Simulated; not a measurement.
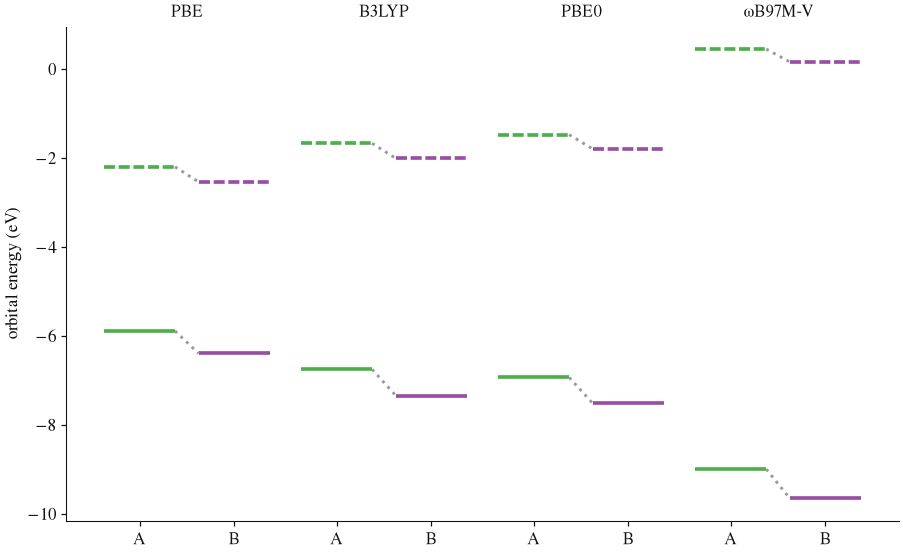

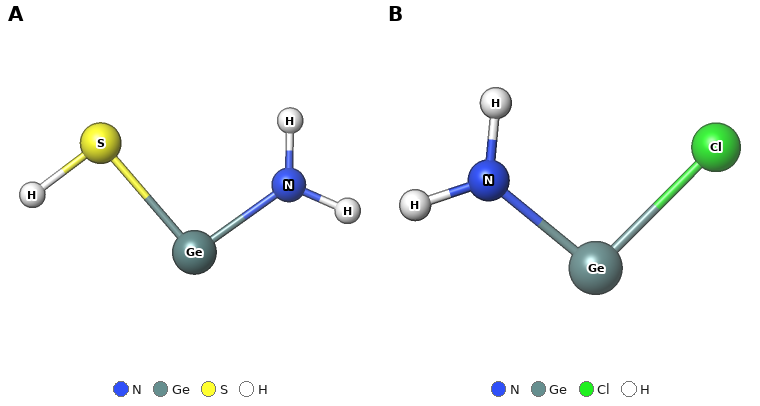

One change: A, GeNH₃S (SMILES [NH2][Ge][SH]), becomes B, GeNH₂Cl (SMILES [NH2][Ge][Cl]). SH on Ge is replaced by Cl. HOMO (solid) and LUMO (dashed) computed in def2-TZVPP at PBE0-D4/def2-TZVP geometries, both minima by their frequencies, gas phase. Empty levels above zero depend strongly on the basis.

Q: What does the change do to HOMO and LUMO?

A: PBE: the HOMO falls by 0.51 eV, the LUMO falls by 0.34 eV, and the separation goes from 3.69 to 3.86 eV. B3LYP: the HOMO falls by 0.59 eV, the LUMO falls by 0.34 eV, and the separation goes from 5.08 to 5.33 eV. PBE0: the HOMO falls by 0.58 eV, the LUMO falls by 0.32 eV, and the separation goes from 5.46 to 5.72 eV. ωB97M-V: the HOMO falls by 0.66 eV, the LUMO falls by 0.29 eV, and the separation goes from 9.44 to 9.81 eV.

Q: Do the functionals agree on the effect?

A: They agree on the direction for both levels; the HOMO shift lies between −0.66 and −0.51 eV and the LUMO shift between −0.34 and −0.29 eV, while the separations themselves differ by up to 6.0 eV between functionals.
